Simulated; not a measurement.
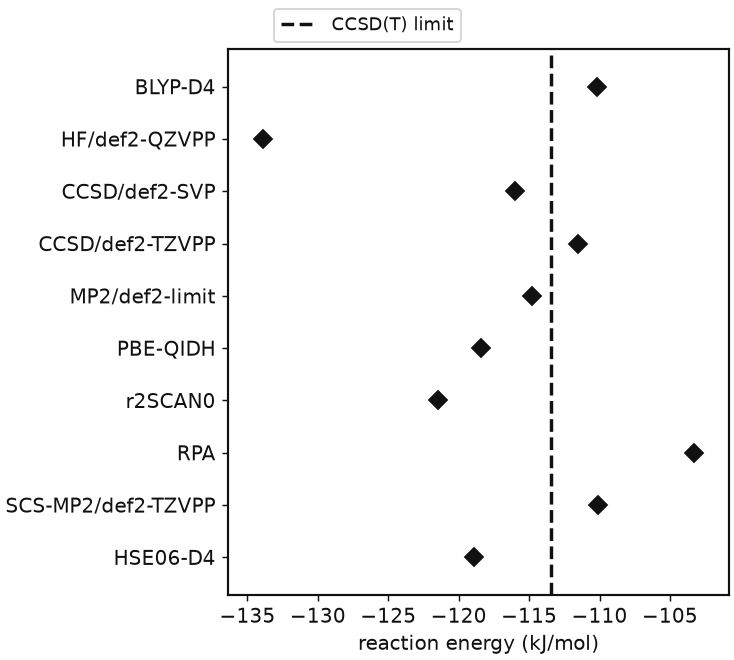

Electronic reaction energy of InNH₂BrF ([NH2][In]([F])[Br]) + HBr (Br) → InBr₂F ([F][In]([Br])[Br]) + NH₃ (N) (SMILES in brackets) at several levels (functionals in def2-TZVPP unless a basis is named), isolated molecules at PBE0-D4 triple-zeta geometries, minima by their frequencies, no zero-point or thermal terms. The line is frozen-core CCSD(T) at the basis limit (MP2 extrapolated from triple and quadruple zeta, plus CCSD(T) less MP2 in a smaller set). PBE-QIDH and RPA hold a correlation term that converges slowly with the basis, so part of the distance to the limit is basis error. No dispersion term is added to PBE-QIDH and r2SCAN0. The distance of CCSD/def2-SVP, CCSD/def2-TZVPP and SCS-MP2/def2-TZVPP to the limit includes basis error. Core potentials past Kr. The limit lies 4.2 kJ/mol from CCSD(T)/def2-TZVPP, so the line itself is uncertain by a part of that.

Q: What range do the values span, the line included?

A: From −133.9 kJ/mol (HF/def2-QZVPP) to −103.3 kJ/mol (RPA).

Q: What do zero-point energy and temperature add?

A: Zero-point change 10.4 kJ/mol; at 298.15 K and 1 bar the CCSD(T) limit plus thermal terms gives an enthalpy of reaction of −102.6 and a free energy of −102.1 kJ/mol (harmonic PBE0-D4 modes, ideal gas).

Caveats: no scalar relativity up to krypton; outer-core shells are correlated without core-valence functions, which makes the correlated values less sure; spin-orbit coupling is left out, and with In it can shift these values.
